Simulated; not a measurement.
# C₂F₃Si (SMILES [C]#C[Si](F)(F)F) (doublet): what the fields show

```xyz
6

C    -2.7788   -2.3439   -0.5053
C    -1.9566   -1.7103    0.1329
F    -0.2850   -1.5928    2.3578
F     0.5380   -0.4728    0.1881
F    -1.3594    0.6080    1.5563
Si   -0.7428   -0.7742    1.0767
```

Geometry: B3LYP/6-31G*.

Level of theory: isolated molecule in a Gaussian basis; Kohn-Sham density functional theory, functional PBE0.

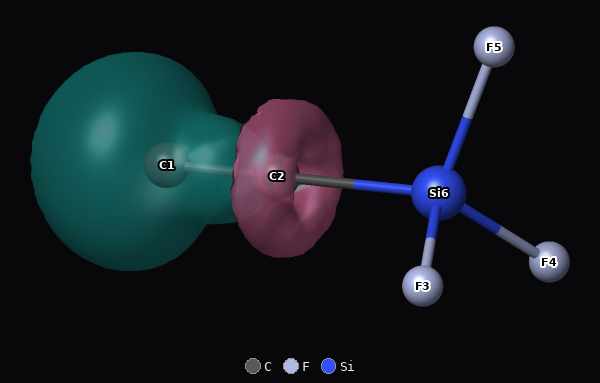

Figure 1. Isosurfaces of the spin density (α minus β) at +0.05 (teal) and −0.05 e/Å³ (pink), seen at a tilt.

### Describe the spin distribution.

The unpaired spin (1 electron) lies mostly on C1 (about 1.1), in electrons by Hirshfeld's partition, with opposite, polarisation-induced spin on C2.

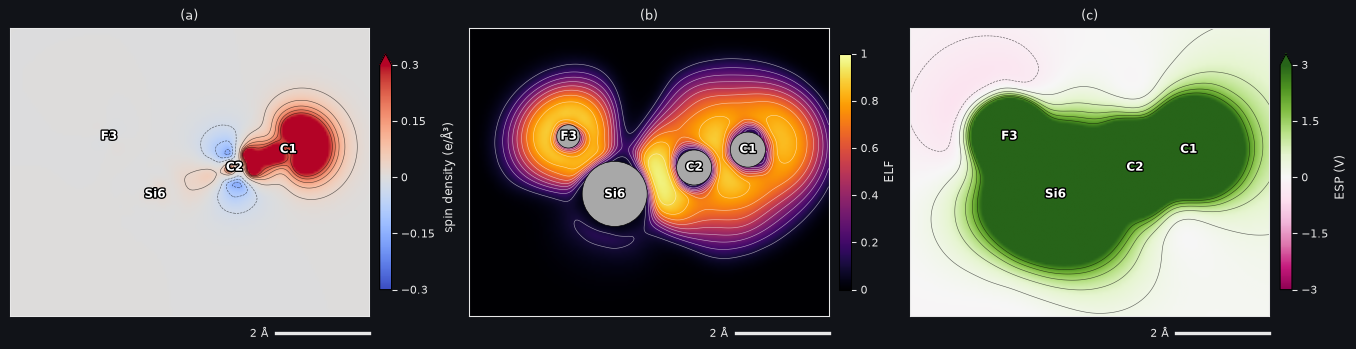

Figure 2. (a) spin density; (b) ELF; (c) molecular electrostatic potential on the plane of atoms C2, Si6 and F3. Grey discs cover the atomic cores in the ELF map.

### Describe what can be read from this map.

- The section cuts through C, F and Si sites.
- C–C (1.22 Å): the ELF peaks at about 0.80 between the atoms; a short, multiple covalent bond.
- Si–F (1.59 Å): the ELF peaks at about 0.85 in the valence shell of F, 0.6 Å from its nucleus, and is about 0.55 at the midpoint.
- C–Si (1.80 Å): the ELF peaks at about 0.95 between the atoms; a covalent bond.
- The ELF also peaks beside C1 and F3, away from the bonds: non-bonding electrons, paired or unpaired.
- In this plane, outside the dense part of the molecule, the potential is most negative (−0.5 V) near F3.

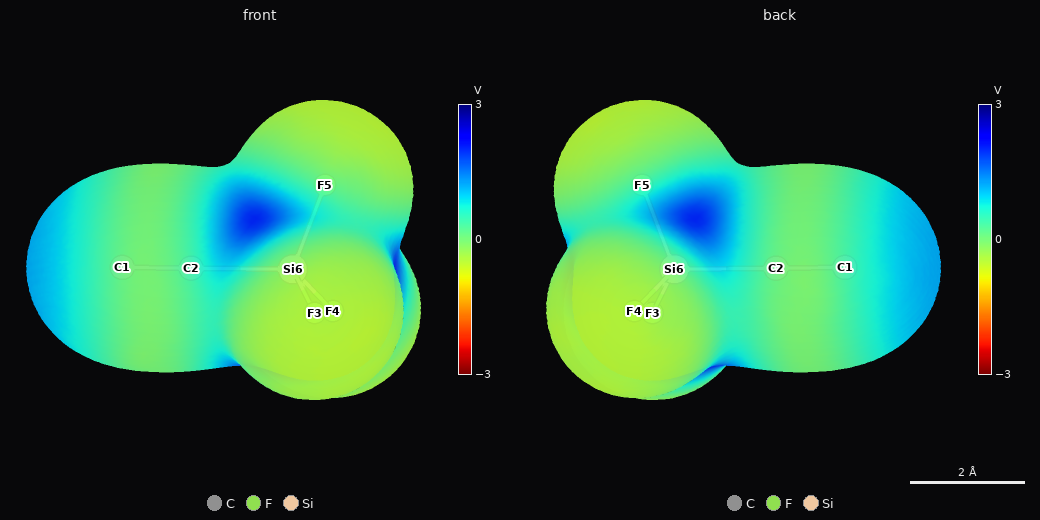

Figure 3. The electrostatic potential painted on the density surface at 0.002 e/bohr³, seen from the front and from behind; red is negative and blue positive.

### Where is the surface potential most negative and most positive?

The most negative region (about −0.5 V) lies over F3, F4 and F5, the most positive (about +2.0 V) over Si6.

### What dipole moment does the calculation give?

Its dipole moment is 1.54 D.

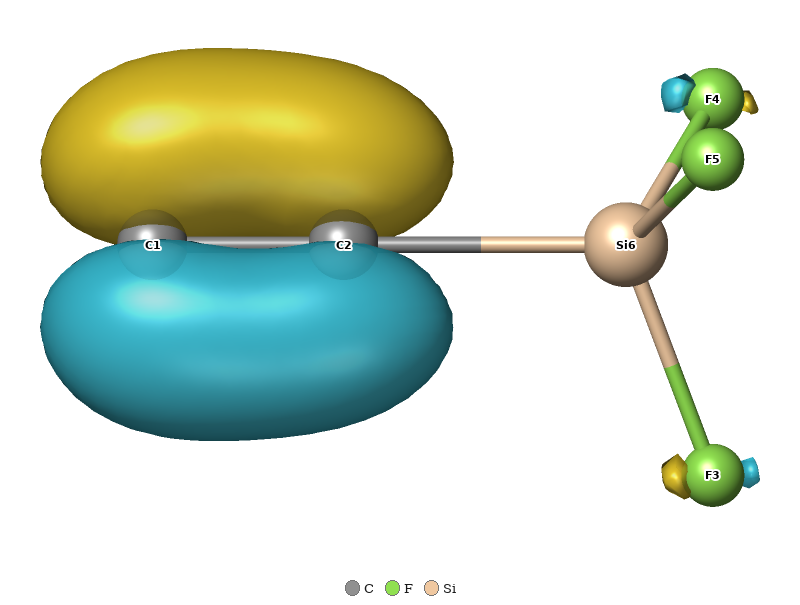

Figure 4. The HOMO (α) at ±0.2 Å⁻³ᐟ² (yellow and cyan are the two phases), seen from one side.

### Where does this orbital lie, and at what energy?

It lies mainly on C1 (about 50 %) and C2 (about 40 %); π-bonding across C1–C2. It is one of a degenerate set, so its orientation is arbitrary. Its energy is −9.86 eV.

The run behind this (6 atoms in its input) took 20 s (wall time) on 2 threads of Arm Neoverse V1. Command: `dft run input.yaml --threads 2 --pin off --max-ram 4350MiB --events-out events.jsonl --progress --plain --runs-dir runs`. The host was shared, and the program was a development build.
